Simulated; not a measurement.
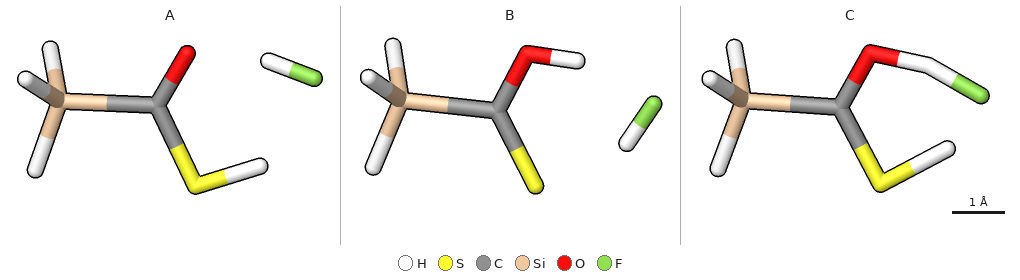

Three geometries of CH5FOSSi: a saddle point and the two minima that it joins, in shuffled order. A stick model, seen at a tilt. Sticks join atoms that are closer than about 1.2 times the sum of their covalent radii (a little more with hydrogen).

Stationary points at PBE0-D4/def2-TZVP, single-point energies with CCSD(T)/CBS (def2-TZVPP where no basis is named). The energies are electronic, without zero-point or thermal terms, and both ends are the minima reached downhill from the saddle, with any fragments still in contact. CCSD(T)/CBS stands for a frozen-core estimate: MP2 correlation extrapolated from def2-TZVPP and def2-QZVPP, CCSD(T) minus MP2 from the smaller set.

**Identify the saddle point and describe the reaction.**

Frame C is the saddle point. From A over the saddle to B, bonds form: F–H (2.10 → 1.28 → 0.96 Å), H–O (1.62 → 1.16 → 0.99 Å). Bonds break: H–S (1.35 → 1.53 → 2.04 Å), F–H (0.95 → 1.19 → 1.72 Å). The saddle has one imaginary mode, 1221i cm⁻¹. With CCSD(T)/CBS the barrier is 12.6 kcal/mol from A and 12.5 kcal/mol from B, and B lies 0.1 kcal/mol above A.

Run times: 3 of the runs behind this (PBE0-D4/def2-TZVP vibrational analysis; inputs of 10 atoms) took 2.4 to 2.6 min of wall time each, on 4 threads of Arm Neoverse V1. Launch command: `dft run in.yaml --threads 4 --pin off --events-out ev --progress --plain --max-ram 9574MiB`. The hosts were shared with other jobs. The program was a development build.
